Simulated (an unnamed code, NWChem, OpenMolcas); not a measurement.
## A ladder of methods for C2HF3 (trifluoroethylene)

C2HF3: 6 atoms, total charge 0, spin state singlet. As SMILES, `FC=C(F)F`. The shape is that of a PBE0-D4/def2-TZVP optimisation.

Each level gives the vertical energy of the triplet above the singlet (eV). The values are calculated.

| level | kind | program | value (eV) |
| --- | --- | --- | --- |
| HF/def2-SVPD | Hartree–Fock | unnamed code | 3.89 |
| SVWN5/def2-SVPD | LDA | OpenMolcas | 4.89 |
| BLYP/def2-SVPD | GGA | unnamed code | 4.67 |
| M06-L/def2-SVPD | meta-GGA | OpenMolcas | 4.82 |
| r2SCAN/def2-SVPD | meta-GGA | OpenMolcas | 4.44 |
| M06-2X/def2-SVPD | hybrid meta-GGA | NWChem | 4.81 |
| wB97X/def2-SVPD | range-separated hybrid | NWChem | 6.59 |
| MP2/def2-SVPD | perturbation theory | unnamed code | 5.02 |
| CCSD/def2-SVPD | coupled cluster or CI | unnamed code | 4.80 |

The values span 3.89 to 6.59 eV.

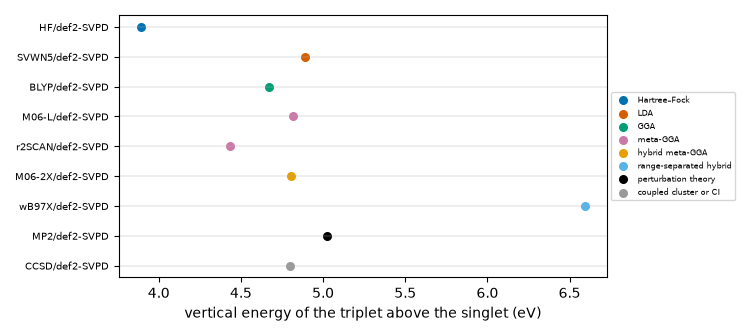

The values of the table, level by level.

The unnamed code was a development build.
